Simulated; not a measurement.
# Gap against strain: (5,0) GaN nanotube

**Method.** Plane waves with PAW datasets, PBE, Fermi-Dirac smearing of 0.05 eV, no spin-orbit coupling. The period is scaled from its relaxed value of 5.460 Å and the atoms relax, within the symmetry of the start, at each strain ε (in %); gaps, in eV, are read on a band path.

```
period (Å)  energy (eV a cell)  place of the conduction minimum (Γ = 0, Z = 1)   ε    gap
     5.242              +0.369                                            0.00  −4  1.824
     5.460               0.000                                            0.00   0  1.705
     5.570              +0.100                                            0.00   2  1.588
     5.679              +0.400                                            0.00   4  1.449
     5.788              +0.903                                            0.00   6  1.287
```

One run is withheld: period (Å) = 5.351, with ε = −2. Fit a straight line gap = a + b × ε to the 5 rows shown and predict it.

**Fit.** The means are 1.6 for ε and 1.571 for gap. The sum of products of deviations is −3.165 and the sum of squares in ε is 59.2, so b = −3.165 / 59.2 = −0.05346 and a = 1.571 − (−0.05346) × 1.6 = 1.656. The residuals' standard deviation, with 3 degrees of freedom, is σ = 0.053.

**Prediction.** gap = 1.656 + (−0.05346) × −2 = 1.763. The run gave 1.801, so the prediction less the run is −0.038. The standard error of a prediction there, σ√(1 + 1/5 + (−2 − 1.6)²/59.2), is 0.063, and the miss is 0.6 times that, for a point between the fitted rows. With so few rows σ is itself uncertain.

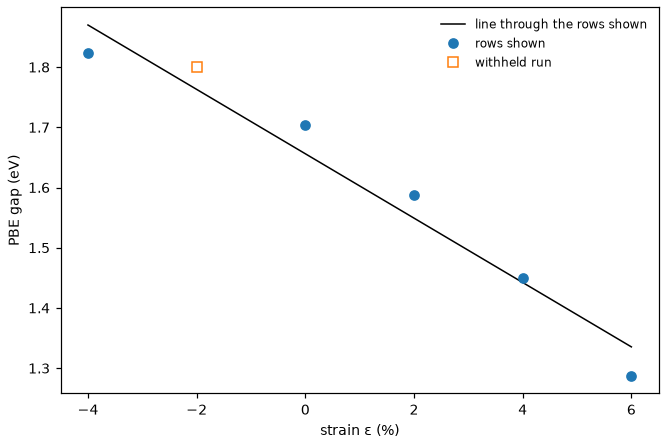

The fitted line, the rows shown and the withheld run.

The gap narrows at every step from compression to tension.

Caveats: Kohn-Sham gaps of a wire among periodic images, which in a check on one flat ribbon (7 Å apart) lowered the gap by 0.2 eV and flattened the slope; the slope b × 100 is a mean deformation potential of the gap, in eV per unit strain. Between neighbouring runs it lies between −8.1 and −1.2 eV, so a bend, a kink or scatter between runs makes one line a rough account. The unstrained row comes from a denser mesh than the others, which shifts its energy a little. Series of this kind are told only where this holds: a gap at every strain (compound wires with polar facets were set aside first). 88 of 101 did.

Measured cost of this study's runs, whether or not they are used above (PBE, GaN, 20 atoms, cutoff 420 eV), all on 4 threads of Arm Neoverse N1, shared host:

| run | k-mesh | runs | wall time |
| --- | --- | --- | --- |
| cell relaxation | 1×1×15 | 1 | 3.4 min |
| SCF, bands and DOS | 1×1×15 | 1 | 5.4 min |
| relaxation of atoms and bands | 1×1×12 | 2 | 6 to 6.2 min each |
| relaxation of atoms and bands | 1×1×11 | 3 | 6.1 to 6.6 min each |

[Logs are printed without paths, hosts, clocks, repeated set-up lines and the standing remarks that a program may print on its own settings, such as how far it seeks lower states.]
